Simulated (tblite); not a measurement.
# Dissociation calculation, with input and output: TaNH$_{4}$O$_{3}$

The run: dissociation calculation of TaNH$_{4}$O$_{3}$ (Ta(NH)(OH)3), SMILES [NH]=[Ta]([OH])([OH])[OH]. Method and program: IPEA1-xTB, U-SCC, GBe solvent (tblite 0.8.0).

The geometry comes from this level: GFN2-xTB.

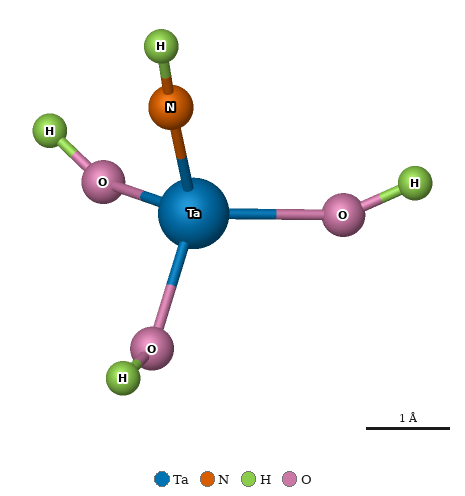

Fig. 1: The structure as given in the input (ball-and-stick view, seen at a tilt). Sticks mark near contacts.

**Input (run.py)**
```python
"""IPEA1-xTB bond snapping energies"""
import json
import numpy as np
from tblite.interface import Calculator
from tblite.interface import symbols_to_numbers

symbols = list(map(str, np.loadtxt("geom.xyz", skiprows=2, usecols=0, dtype=str, ndmin=1)))
numbers = np.array(symbols_to_numbers(symbols))
positions = np.loadtxt("geom.xyz", skiprows=2, usecols=(1, 2, 3), ndmin=2) / 0.5291772

def run(atoms, charge, uhf):
    calculator = Calculator("IPEA1-xTB", numbers[atoms], positions[atoms], charge=charge, uhf=uhf)
    calculator.set("verbosity", 0)
    calculator.add("spin-polarization", 1.0)
    calculator.add("gbe-solvation", 37.5, "still")
    return calculator.singlepoint()

wfn = run(list(range(len(numbers))), 0, 0)
a, b = [0, 1, 2, 5, 6, 7, 8], [3, 4]  # atoms on either side of the bond
channels = [[0, 1, 0, 1], [1, 0, -1, 0], [-1, 0, 1, 0]]  # charge and unpaired electrons of a, then of b
print(f"whole molecule: E = {wfn.get('energy'):.8f} Eh")
print("fragment a:", " ".join(symbols[i] for i in a), "  fragment b:", " ".join(symbols[i] for i in b))
de = []
for qa, na, qb, nb in channels:
    ea, eb = run(a, qa, na).get("energy"), run(b, qb, nb).get("energy")
    de.append(float(ea + eb - wfn.get("energy")))
    print(f"a({qa:+d}, {na}) + b({qb:+d}, {nb}): E(a) = {ea:.6f}, E(b) = {eb:.6f} Eh, snapping energy {de[-1] * 2625.4996:.3f} kJ/mol")
out = {k: np.asarray(wfn.get(k)).tolist() for k in ("energy", "gradient", "charges", "dipole", "orbital-energies", "orbital-occupations")}
out.update(symbols=symbols, positions=(positions * 0.529177210903).tolist(), snap=de)
json.dump(out, open("results.json", "w"))
```

**File geom.xyz**
```
9

Ta     0.008030     0.006660    -0.221870
N     -0.005480    -0.011280     1.566880
H      0.024920    -0.002350     2.573720
O      1.734260     0.419650    -0.820580
H      2.637720     0.631970    -0.584510
O     -1.239720     1.298440    -0.787130
H     -1.876370     1.939770    -0.468960
O     -0.508950    -1.713850    -0.798630
H     -0.774420    -2.569020    -0.458920
```

Machine: 1 thread of Intel Xeon @ 2.50GHz (Skylake/Cascade Lake), 189 GiB of memory available, shared host.

Launch command:
```bash
python run.py
```

**Log**
```
whole molecule: E = -22.54979381 Eh
fragment a: Ta N H O H O H   fragment b: O H
a(+0, 1) + b(+0, 1): E(a) = -17.141285, E(b) = -5.097277 Eh, snapping energy 817.137 kJ/mol
a(+1, 0) + b(-1, 0): E(a) = -16.797485, E(b) = -5.479842 Eh, snapping energy 715.361 kJ/mol
a(-1, 0) + b(+1, 0): E(a) = -17.481332, E(b) = -4.486091 Eh, snapping energy 1529.014 kJ/mol
```

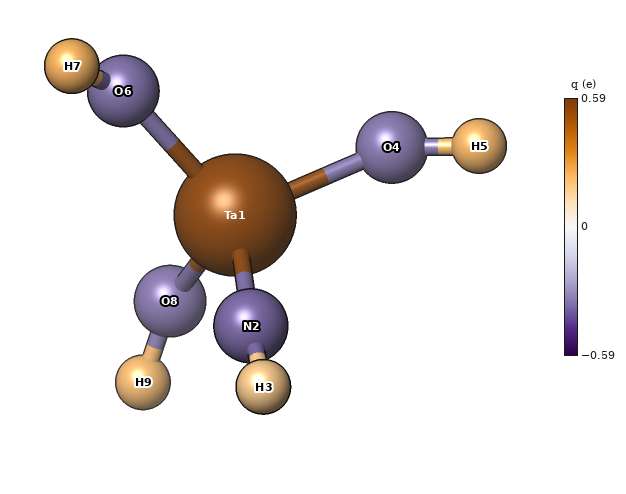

Fig. 2: Mulliken charges, as the colour of each atom (ball-and-stick view, seen at a tilt; atoms are numbered from 1 in the order of the input). By element: Ta +0.56, N −0.37, H +0.17 to +0.24 and O −0.37 to −0.36 e.

**Results in brief**

```csv
quantity,value
outcome,converged
total energy,−22.549794 hartree
basis functions,37
largest force,1.513 eV/Å
HOMO,−11.82 eV
LUMO,−6.78 eV
dipole moment,0.58 D
wall time,0.62 s
peak memory,0.069 GiB
```
